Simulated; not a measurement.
# Electrostatic potential of 1T-CaI₂ bilayer

1T-CaI₂ bilayer between vacuum on both sides (LDA, 12 × 12 k-points in the plane). The curve is the electrostatic potential energy of an electron, averaged over planes parallel to the surface; zero is the valence edge.

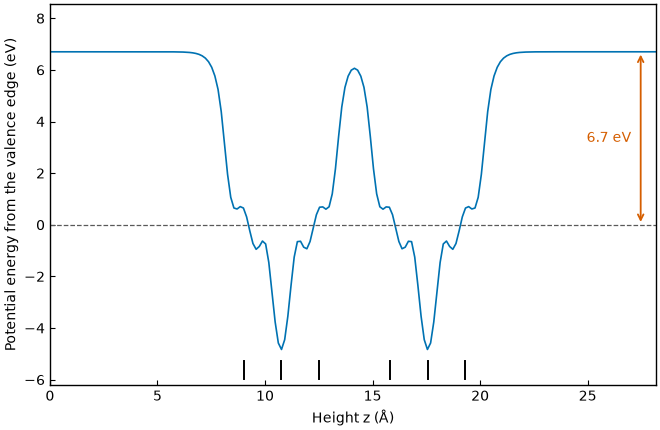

Away from the layers the potential is flat, and its height above the valence edge is the ionisation energy: 6.7 eV on both faces. The ticks at the foot mark the six atomic layers, 10.3 Å from the first to the last. Near the atoms the curve depends on how their cores are smoothed; only its flat parts count here. LDA puts the valence edge too high as a rule, so measured ionisation energies tend to be larger. Whether such a sheet can be made isn't tested here.

Values given without a source come from calculations.

Run time: 44 s on 4 threads of Arm Neoverse V1, shared host (SCF, bands and DOS, LDA, CaI2, 6 atoms, k-mesh 12×12×1, cutoff 420 eV).
